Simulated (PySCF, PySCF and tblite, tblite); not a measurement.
# C₄H₆F₂: telling isomers apart by computed NMR, part 2 of 4

PySCF and tblite. Atoms count from 0. Earlier steps stand in the parts before.

## (9) Couplings, isomer A, conformer 1: B3LYP/pcJ-1+6-31G*

Job settings and geometry (Å):

```
{"job": {"xc": "B3LYP", "basis": {"default": "6-31G*", "H": "pcJ-1", "F": "pcJ-1"}, "nuclei": ["H", "F", "P", "Si", "B"], "kind": "j"}, "charge": 0, "multiplicity": 1}
C     -1.574485    -0.496647    -0.066319
C     -0.674358     0.680269    -0.172158
F     -1.373847     1.833527    -0.353786
C      0.644194     0.793788    -0.121718
C      1.671415    -0.273109     0.071589
F      1.195518    -1.549639    -0.083942
H     -2.280221    -0.334404     0.748332
H     -1.017559    -1.407863     0.110940
H     -2.148827    -0.596824    -0.987250
H      1.072672     1.781480    -0.218201
H      2.094788    -0.220464     1.083876
H      2.478748    -0.152302    -0.660778
```

Standard output:

```text
coarse grid: 10240 points
cycle   1  E = -355.6419744633  dE =  6.310e-01  |g| = 6.671e-01  |ddm| = 2.894e+00
cycle   2  E = -355.5875747920  dE =  5.440e-02  |g| = 9.312e-01  |ddm| = 9.637e-01
cycle   3  E = -355.7160886212  dE = -1.285e-01  |g| = 8.470e-02  |ddm| = 5.465e-01
cycle   4  E = -355.7174225598  dE = -1.334e-03  |g| = 3.299e-02  |ddm| = 8.772e-02
cycle   5  E = -355.7176666824  dE = -2.441e-04  |g| = 6.811e-03  |ddm| = 2.868e-02
cycle   6  E = -355.7176723895  dE = -5.707e-06  |g| = 3.486e-03  |ddm| = 6.091e-03
cycle   7  E = -355.7176742459  dE = -1.856e-06  |g| = 5.264e-04  |ddm| = 2.510e-03
final grid: 100272 points
cycle   8  E = -355.7055540936  dE = -9.512e-05  |g| = 7.015e-03  |ddm| = 1.841e-02
cycle   9  E = -355.7055454546  dE =  8.639e-06  |g| = 1.012e-02  |ddm| = 1.113e-02
cycle  10  E = -355.7055641902  dE = -1.874e-05  |g| = 1.090e-03  |ddm| = 6.404e-03
cycle  11  E = -355.7055643766  dE = -1.865e-07  |g| = 2.740e-04  |ddm| = 9.335e-04
cycle  12  E = -355.7055643877  dE = -1.105e-08  |g| = 1.296e-04  |ddm| = 2.737e-04
cycle  13  E = -355.7055643917  dE = -4.042e-09  |g| = 2.945e-05  |ddm| = 1.291e-04
cycle  14  E = -355.7055643919  dE = -2.038e-10  |g| = 7.957e-06  |ddm| = 2.829e-05
converged SCF energy = -355.7055643919

Indirect spin-spin couplings (Hz)
  i      j    bonds     total        FC       PSO       DSO        SD
  2 F    5 F    4      1.160     5.654    -3.220    -1.046    -0.228
  2 F    6 H    3      3.010     2.506     1.024    -0.218    -0.302
  2 F    7 H    3     50.065    51.938    -0.028    -2.050     0.205
  2 F    8 H    3      0.306    -0.237     1.070    -0.301    -0.226
  2 F    9 H    3     21.121    25.503    -3.437     0.109    -1.055
  2 F   10 H    4      7.230     7.173     1.012    -1.117     0.161
  2 F   11 H    4      5.576     5.539     1.092    -1.141     0.086
  5 F    6 H    5     -0.251    -0.211     0.541    -0.672     0.091
  5 F    7 H    5      2.595     3.233    -3.620     2.207     0.775
  5 F    8 H    5      0.794     0.872     0.232    -0.365     0.055
  5 F    9 H    3     30.547    32.636     0.059    -1.996    -0.152
  5 F   10 H    2     54.287    48.951    10.078    -1.184    -3.558
  5 F   11 H    2     52.784    47.242    10.290    -1.196    -3.551
  6 H    7 H    2    -14.670   -14.160     1.936    -2.446         -
  6 H    8 H    2    -19.486   -19.091     2.011    -2.406         -
  6 H    9 H    4     -2.505    -1.926     1.149    -1.728         -
  6 H   10 H    5      4.402     4.658     0.467    -0.722         -
  6 H   11 H    5      2.354     2.825     1.059    -1.530         -
  7 H    8 H    2    -15.171   -14.675     1.913    -2.409         -
  7 H   11 H    5     -0.335    -0.014     0.913    -1.234         -
  8 H    9 H    4     -2.492    -1.910     1.145    -1.727         -
  8 H   10 H    5      4.407     4.852     1.001    -1.446         -
  8 H   11 H    5      3.095     3.435     0.722    -1.062         -
  9 H   10 H    3      2.095     2.290     0.542    -0.737         -
  9 H   11 H    3      4.940     4.882     0.091    -0.034         -
 10 H   11 H    2    -15.714   -15.137     1.636    -2.214         -
```

Wall time 17 s (1 thread of Intel Xeon Platinum 8488C, shared host).

In short: HOMO -6.79 eV, LUMO 0.48 eV; dipole 1.12 D.

## (10) Couplings, isomer A, conformer 2: B3LYP/pcJ-1+6-31G*

Job settings and geometry (Å):

```
{"job": {"xc": "B3LYP", "basis": {"default": "6-31G*", "H": "pcJ-1", "F": "pcJ-1"}, "nuclei": ["H", "F", "P", "Si", "B"], "kind": "j"}, "charge": 0, "multiplicity": 1}
C      1.531386    -0.529531    -0.058422
C      0.661963     0.648557    -0.307876
F      1.357324     1.703369    -0.804164
C     -0.639739     0.815407    -0.123647
C     -1.591063    -0.206883     0.413002
F     -1.314057    -1.479124    -0.032335
H      2.334209    -0.247320     0.622533
H      1.987520    -0.849433    -0.994969
H      0.966895    -1.352843     0.361974
H     -1.076689     1.771252    -0.370131
H     -2.612751     0.015909     0.090480
H     -1.555720    -0.251966     1.509854
```

Standard output:

```text
coarse grid: 10240 points
cycle   1  E = -355.6395243174  dE =  6.286e-01  |g| = 6.734e-01  |ddm| = 2.893e+00
cycle   2  E = -355.5795459192  dE =  5.998e-02  |g| = 9.502e-01  |ddm| = 9.940e-01
cycle   3  E = -355.7153914839  dE = -1.358e-01  |g| = 8.573e-02  |ddm| = 5.748e-01
cycle   4  E = -355.7168213508  dE = -1.430e-03  |g| = 3.324e-02  |ddm| = 9.379e-02
cycle   5  E = -355.7170811771  dE = -2.598e-04  |g| = 7.124e-03  |ddm| = 3.023e-02
cycle   6  E = -355.7170875191  dE = -6.342e-06  |g| = 4.108e-03  |ddm| = 7.422e-03
cycle   7  E = -355.7170908842  dE = -3.365e-06  |g| = 6.861e-04  |ddm| = 3.275e-03
final grid: 100272 points
cycle   8  E = -355.7056488673  dE = -9.355e-05  |g| = 7.837e-03  |ddm| = 1.799e-02
cycle   9  E = -355.7056349116  dE =  1.396e-05  |g| = 1.205e-02  |ddm| = 1.273e-02
cycle  10  E = -355.7056608740  dE = -2.596e-05  |g| = 1.250e-03  |ddm| = 7.885e-03
cycle  11  E = -355.7056611706  dE = -2.965e-07  |g| = 3.753e-04  |ddm| = 1.278e-03
cycle  12  E = -355.7056611969  dE = -2.631e-08  |g| = 1.931e-04  |ddm| = 4.313e-04
cycle  13  E = -355.7056612057  dE = -8.818e-09  |g| = 2.552e-05  |ddm| = 1.656e-04
cycle  14  E = -355.7056612059  dE = -1.337e-10  |g| = 7.438e-06  |ddm| = 2.389e-05
converged SCF energy = -355.7056612059

Indirect spin-spin couplings (Hz)
  i      j    bonds     total        FC       PSO       DSO        SD
  2 F    5 F    4      2.679    11.215    -6.482    -1.007    -1.046
  2 F    6 H    3      2.365     1.875     0.998    -0.247    -0.261
  2 F    7 H    3     -0.227    -0.714     0.991    -0.314    -0.190
  2 F    8 H    3     48.475    50.475    -0.117    -2.060     0.177
  2 F    9 H    3     18.967    23.573    -3.650     0.049    -1.006
  2 F   10 H    4      3.522     3.398     1.276    -1.207     0.054
  2 F   11 H    4      6.253     6.195     0.874    -1.135     0.319
  5 F    6 H    5      1.329     1.397     0.746    -0.856     0.041
  5 F    7 H    5      4.971     5.089    -0.029    -0.162     0.073
  5 F    8 H    5      4.689     5.047    -2.911     1.939     0.614
  5 F    9 H    3     19.755    21.194     0.832    -1.816    -0.455
  5 F   10 H    2     51.608    45.845    10.540    -1.193    -3.584
  5 F   11 H    2     55.094    49.838    10.082    -1.137    -3.688
  6 H    7 H    2    -19.773   -19.373     2.012    -2.413         -
  6 H    8 H    2    -14.271   -13.755     1.957    -2.473         -
  6 H    9 H    4     -2.753    -2.167     1.159    -1.744         -
  6 H   10 H    5      0.565     1.041     1.050    -1.525         -
  6 H   11 H    5      3.857     4.017     0.205    -0.364         -
  7 H    8 H    2    -15.439   -14.950     1.895    -2.384         -
  7 H    9 H    4     -2.274    -1.684     1.153    -1.742         -
  7 H   10 H    5      0.670     1.085     0.942    -1.357         -
  7 H   11 H    5      3.935     4.338     0.879    -1.282         -
  8 H    9 H    4      0.229     0.962     1.089    -1.822         -
  8 H   10 H    5     -0.398    -0.003     1.038    -1.433         -
  8 H   11 H    5      0.243     0.079    -0.567     0.731         -
  9 H   10 H    3      7.843     7.698    -0.126     0.272         -
  9 H   11 H    3      2.368     2.868     1.006    -1.506         -
 10 H   11 H    2    -13.069   -12.464     1.632    -2.237         -
```

Wall time 17 s (1 thread of Intel Xeon Platinum 8488C, shared host).

In short: HOMO -6.88 eV, LUMO 0.17 eV; dipole 1.27 D.

## (11) Couplings, isomer A, conformer 3: B3LYP/pcJ-1+6-31G*

Job settings and geometry (Å):

```
{"job": {"xc": "B3LYP", "basis": {"default": "6-31G*", "H": "pcJ-1", "F": "pcJ-1"}, "nuclei": ["H", "F", "P", "Si", "B"], "kind": "j"}, "charge": 0, "multiplicity": 1}
C      1.605125    -0.291822    -0.272772
C      0.618315     0.756668     0.102182
F      1.210949     1.955032     0.330760
C     -0.693240     0.681651     0.264513
C     -1.529623    -0.541141     0.089097
F     -2.716040    -0.215468    -0.524816
H      2.180696    -0.590940     0.603154
H      2.300649     0.117798    -1.003711
H      1.114230    -1.165376    -0.687446
H     -1.238369     1.570181     0.548539
H     -1.799668    -0.976192     1.060501
H     -1.051824    -1.301078    -0.536028
```

Standard output:

```text
coarse grid: 10240 points
cycle   1  E = -355.6383728816  dE =  6.344e-01  |g| = 6.795e-01  |ddm| = 2.894e+00
cycle   2  E = -355.5705967448  dE =  6.778e-02  |g| = 9.759e-01  |ddm| = 1.015e+00
cycle   3  E = -355.7161099080  dE = -1.455e-01  |g| = 9.156e-02  |ddm| = 6.033e-01
cycle   4  E = -355.7177937572  dE = -1.684e-03  |g| = 3.618e-02  |ddm| = 1.062e-01
cycle   5  E = -355.7181014728  dE = -3.077e-04  |g| = 1.051e-02  |ddm| = 3.617e-02
cycle   6  E = -355.7181223288  dE = -2.086e-05  |g| = 4.557e-03  |ddm| = 1.139e-02
cycle   7  E = -355.7181271333  dE = -4.804e-06  |g| = 7.313e-04  |ddm| = 3.881e-03
final grid: 100272 points
cycle   8  E = -355.7054284004  dE = -9.094e-05  |g| = 8.638e-03  |ddm| = 1.764e-02
cycle   9  E = -355.7054123419  dE =  1.606e-05  |g| = 1.323e-02  |ddm| = 1.362e-02
cycle  10  E = -355.7054424566  dE = -3.011e-05  |g| = 1.174e-03  |ddm| = 8.289e-03
cycle  11  E = -355.7054427102  dE = -2.536e-07  |g| = 3.217e-04  |ddm| = 1.090e-03
cycle  12  E = -355.7054427270  dE = -1.683e-08  |g| = 1.829e-04  |ddm| = 3.852e-04
cycle  13  E = -355.7054427352  dE = -8.247e-09  |g| = 2.401e-05  |ddm| = 1.644e-04
cycle  14  E = -355.7054427354  dE = -1.253e-10  |g| = 7.293e-06  |ddm| = 2.442e-05
converged SCF energy = -355.7054427354

Indirect spin-spin couplings (Hz)
  i      j    bonds     total        FC       PSO       DSO        SD
  2 F    5 F    4     -1.999     9.221    -8.974    -0.893    -1.354
  2 F    6 H    3     -5.058    -5.663     1.284    -0.625    -0.054
  2 F    7 H    3      8.853     8.806     0.610    -0.028    -0.535
  2 F    8 H    3     41.842    43.796     0.043    -2.099     0.102
  2 F    9 H    3     19.986    24.514    -3.585     0.055    -0.999
  2 F   10 H    4      7.210     6.701     1.346    -1.114     0.277
  2 F   11 H    4     -1.108     0.286    -0.107    -1.197    -0.090
  5 F    6 H    5      5.623     5.964     0.700    -1.012    -0.029
  5 F    7 H    5      2.681     2.848     0.799    -0.864    -0.102
  5 F    8 H    5      0.970     1.124     0.358    -0.358    -0.155
  5 F    9 H    3     17.397    16.170     1.362     0.051    -0.185
  5 F   10 H    2     53.752    48.551    10.134    -1.253    -3.681
  5 F   11 H    2     51.222    44.919    10.889    -1.197    -3.390
  6 H    7 H    2    -19.014   -18.584     2.058    -2.488         -
  6 H    8 H    2    -15.552   -15.063     2.092    -2.580         -
  6 H    9 H    4     -3.654    -3.072     1.095    -1.677         -
  6 H   10 H    5      4.009     4.135     0.138    -0.264         -
  6 H   11 H    5      1.115     1.212     0.138    -0.235         -
  7 H    8 H    2    -14.309   -13.758     2.065    -2.617         -
  7 H    9 H    4     -1.362    -0.774     1.182    -1.769         -
  7 H   10 H    5      2.532     2.955     0.884    -1.307         -
  7 H   11 H    5      0.907     1.078     0.282    -0.453         -
  8 H    9 H    4     -0.304     0.406     1.063    -1.773         -
  8 H   11 H    5      0.436    -0.505    -2.324     3.265         -
  9 H   10 H    3      2.670     2.977     0.663    -0.970         -
  9 H   11 H    3      9.824    10.804     1.771    -2.751         -
 10 H   11 H    2    -12.419   -11.833     1.555    -2.141         -
```

It took 17 s on 1 thread of Intel Xeon Platinum 8488C, shared host.

This run: HOMO -7.00 eV, LUMO 0.22 eV; dipole 2.48 D.

## (12) Boltzmann average, isomer A: properties at WP04/pcSseg-1 in dimethylsulfoxide

Job settings and geometry (Å):

```
{"job": {"study": "conf", "smiles": "C/C(F)=C\\CF", "search": {"seed": 8478, "n_embed": 60, "ff_keep": 14, "window": 2.5, "nmax": 6, "temps": [250, 298.15, 350], "t_ref": 298.15, "order": 0.0005}, "level": {"nmr": {"xc": "WP04", "basis": "pcSseg-1", "solvent": "dimethylsulfoxide"}, "sp": {"xc": "PBE0", "basis": "def2-SVP", "solvent": "dimethylsulfoxide"}, "j": {"xc": "B3LYP", "basis": {"default": "6-31G*", "H": "pcJ-1", "F": "pcJ-1"}, "nuclei": ["H", "F", "P", "Si", "B"]}}, "kind": "conf"}, "charge": 0, "multiplicity": 1}
C      1.531386    -0.529531    -0.058422
C      0.661963     0.648557    -0.307876
F      1.357324     1.703369    -0.804164
C     -0.639739     0.815407    -0.123647
C     -1.591063    -0.206883     0.413002
F     -1.314057    -1.479124    -0.032335
H      2.334209    -0.247320     0.622533
H      1.987520    -0.849433    -0.994969
H      0.966895    -1.352843     0.361974
H     -1.076689     1.771252    -0.370131
H     -2.612751     0.015909     0.090480
H     -1.555720    -0.251966     1.509854
```

Standard output:

```text
conformer  sym    E(xTB)   E(DFT)   G(298.15 K)  weight  dipole/D
    1     C1      0.000    0.112    0.086   0.3124    1.293
    2     C1      0.007    0.032    0.000   0.3614    1.449
    3     C1      0.462    0.000    0.061   0.3262    2.967

mean shielding (ppm) by class
class atoms           250 K   298.15 K      350 K
  0 C  0            155.941    155.928    155.919
  1 C  1              1.583      1.595      1.606
  2 F  2            273.938    273.943    273.948
  3 C  3             63.744     63.758     63.769
  4 C  4             89.767     89.766     89.765
  5 F  5            421.422    421.611    421.763
  6 H  6,7,8         29.757     29.755     29.753
  7 H  9             26.629     26.634     26.638
  8 H  10,11         26.528     26.527     26.525
```

The search (ETKDG and KDG, MMFF94s, GFN2-xTB) embedded 60 structures, kept 3 distinct ones after the force field and 3 after xTB; 3 were carried on (window 2.5 kcal/mol at the search's own energies). Energies: PBE0/def2-SVP in dimethylsulfoxide with D3(BJ).

The conformers at 298 K:

| no. | group | mirror pair | ΔE xTB | ΔE DFT | ΔG | weight (%) | μ (D) | C1–C3–C4–F5 (°) | A, B, C (GHz) |
| --- | --- | --- | --- | --- | --- | --- | --- | --- | --- |
| 1 | C1 | yes | 0.00 | 0.11 | 0.09 | 31.2 | 1.29 | 14 | 6.86, 2.25, 1.74 |
| 2 | C1 | yes | 0.01 | 0.03 | 0.00 | 36.1 | 1.45 | -38 | 6.84, 2.24, 1.78 |
| 3 | C1 | yes | 0.46 | 0.00 | 0.06 | 32.6 | 2.97 | -140 | 7.69, 1.78, 1.52 |

Energies in kcal/mol. ΔG holds xTB vibrations and rotation, symmetry numbers and mirror pairs.

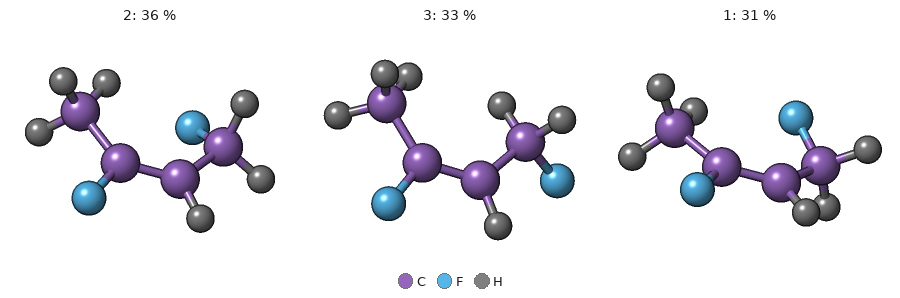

The conformers with their weights.

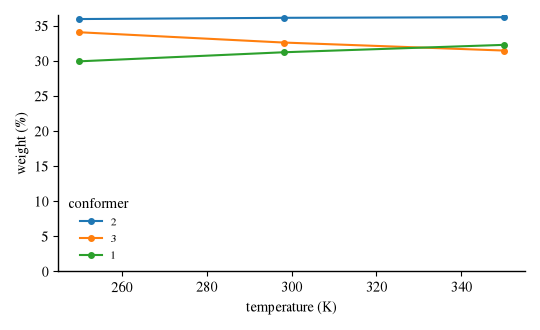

Weights against temperature.

Other ways of weighting, at the same temperature:

| scheme | 2 | 3 | 1 | mean μ (D) |
| --- | --- | --- | --- | --- |
| DFT free energy | 36 | 33 | 31 | 1.90 |
| DFT energy, symmetry counted | 34 | 36 | 30 | 1.95 |
| DFT energy alone | 34 | 36 | 30 | 1.95 |
| xTB energy, symmetry counted | 40 | 19 | 41 | 1.67 |
| xTB free energy | 42 | 17 | 42 | 1.64 |
| lowest conformer only | 100 | 0 | 0 | 1.45 |
| equal weights | 33 | 33 | 33 | 1.90 |
| conformers found from three starts alone | 0 | 51 | 49 | 2.15 |

Shifts against references run at the same level (13C TMS 175.9, 1H TMS 31.98 ppm of shielding), by class of atoms, at 298 K:

| atoms | environment | no. 2 | no. 3 | no. 1 | average |
| --- | --- | --- | --- | --- | --- |
| C1 | fully substituted alkene carbon | 177.5 | 173.3 | 171.9 | 174.3 |
| C3 | alkene CH | 111.4 | 113.1 | 112.2 | 112.2 |
| C4 | allylic sp3 CH2 bonded to F | 85.3 | 86.6 | 86.8 | 86.2 |
| C0 | allylic methyl carbon | 20.7 | 19.3 | 20.0 | 20.0 |
| H10, H11 | hydrogen on an allylic sp3 CH2 bonded to F | 5.43 | 5.40 | 5.53 | 5.45 |
| H9 | hydrogen on an alkene CH | 5.37 | 5.50 | 5.15 | 5.34 |
| H6, H7, H8 | hydrogen on an allylic methyl carbon | 2.26 | 2.13 | 2.28 | 2.22 |
| F2 | vinylic fluorine | 272.6 (σ) | 274.4 (σ) | 275.0 (σ) | 273.9 (σ) |
| F5 | fluorine on an sp3 carbon | 420.1 (σ) | 415.6 (σ) | 429.7 (σ) | 421.6 (σ) |

Couplings (Hz, B3LYP/pcJ-1+6-31G*; one pair named for each class), from conformers that hold 100 % of the weight:

| pair | bonds | no. 2 | no. 3 | no. 1 | average |
| --- | --- | --- | --- | --- | --- |
| F5–H10 | 2 | 53.4 | 52.5 | 53.5 | 53.1 |
| H6–H7 | 2 | -16.5 | -16.3 | -16.4 | -16.4 |
| H10–H11 | 2 | -13.1 | -12.4 | -15.7 | -13.7 |
| F5–H9 | 3 | 19.8 | 17.4 | 30.6 | 22.4 |
| F2–H9 | 3 | 19.0 | 20.0 | 21.1 | 20.0 |
| F2–H6 | 3 | 16.9 | 15.2 | 17.8 | 16.6 |
| H9–H10 | 3 | 5.1 | 6.2 | 3.5 | 5.0 |
| F2–H10 | 4 | 4.9 | 3.0 | 6.4 | 4.8 |
| H6–H9 | 4 | -1.6 | -1.8 | -1.7 | -1.7 |
| F2–F5 | 4 | 2.7 | -2.0 | 1.2 | 0.7 |

Effective distances for nuclear Overhauser effects, ⟨r⁻⁶⟩^(−1/6) over all pairs of two classes (Å): H9···H10 2.59; H6···H10 3.27; H6···H9 3.98.

## (13) GFN2-xTB relaxation, isomer B, conformer 1

Job settings and geometry (Å):

```
{"job": {"xc": "GFN2-xTB", "basis": "xTB", "kind": "relax"}, "charge": 0, "multiplicity": 1}
C     -1.939600     0.095400    -0.115200
C     -0.571400    -0.372900     0.179800
F     -0.403800    -1.678700     0.542100
C      0.521800     0.409200     0.133000
C      1.905000    -0.073900     0.434800
F      2.736400     0.332900    -0.570600
H     -2.591500    -0.045700     0.754100
H     -1.966000     1.164000    -0.377800
H     -2.358200    -0.477500    -0.948200
H      0.427900     1.446100    -0.131600
H      1.974700    -1.162900     0.496900
H      2.265900     0.363300     1.362700
```

Standard output:

```text
step      E/eV     max force
  0    -573.10725    1.713
  1    -573.12908    1.490
  2    -573.14847    0.405
  3    -573.15575    0.316
  4    -573.16503    0.232
  5    -573.16727    0.145
  6    -573.16962    0.125
  7    -573.17068    0.122
  8    -573.17143    0.094
  9    -573.17185    0.084
 10    -573.17226    0.087
 11    -573.17265    0.096
 12    -573.17304    0.062
 13    -573.17340    0.051
 14    -573.17368    0.053
 15    -573.17388    0.043
 16    -573.17403    0.031
 17    -573.17403    0.031
 18    -573.17410    0.030
 19    -573.17427    0.047
 20    -573.17432    0.033
 21    -573.17444    0.052
 22    -573.17454    0.037
 23    -573.17463    0.026
 24    -573.17472    0.030
 25    -573.17480    0.027
 26    -573.17488    0.027
 27    -573.17497    0.029
 28    -573.17508    0.028
 29    -573.17520    0.026
 30    -573.17529    0.024
 31    -573.17536    0.025
 32    -573.17543    0.028
 33    -573.17550    0.025
 34    -573.17556    0.023
 35    -573.17560    0.019
 36    -573.17564    0.018
 37    -573.17568    0.023
 38    -573.17574    0.030
 39    -573.17584    0.032
 40    -573.17597    0.027
 41    -573.17608    0.027
 42    -573.17617    0.023
 43    -573.17624    0.028
 44    -573.17632    0.028
 45    -573.17642    0.028
 46    -573.17654    0.031
 47    -573.17667    0.031
 48    -573.17682    0.033
 49    -573.17702    0.032
 50    -573.17723    0.035
 51    -573.17737    0.029
 52    -573.17745    0.015
 53    -573.17750    0.030
 54    -573.17755    0.015
 55    -573.17756    0.008
 56    -573.17757    0.007
 57    -573.17758    0.008
 58    -573.17759    0.009
 59    -573.17759    0.007
 60    -573.17760    0.008
 61    -573.17761    0.010
 62    -573.17763    0.017
 63    -573.17765    0.018
 64    -573.17767    0.013
 65    -573.17770    0.013
 66    -573.17773    0.013
 67    -573.17775    0.014
 68    -573.17776    0.009
 69    -573.17776    0.005
 70    -573.17777    0.005
 71    -573.17777    0.007
 72    -573.17778    0.007
 73    -573.17778    0.005
 74    -573.17778    0.007
 75    -573.17779    0.008
 76    -573.17780    0.011
 77    -573.17781    0.012
 78    -573.17782    0.009
 79    -573.17783    0.009
 80    -573.17784    0.011
 81    -573.17786    0.018
 82    -573.17789    0.020
 83    -573.17791    0.014
 84    -573.17793    0.008
 85    -573.17794    0.007
 86    -573.17794    0.006
 87    -573.17795    0.004
```

Hardware: 1 thread of Intel Xeon Platinum 8488C, shared host.

Relaxing gained 0.071 eV and moved the atoms by 0.12 Å on average (rms).

(Part 2 of 4 ends here.)
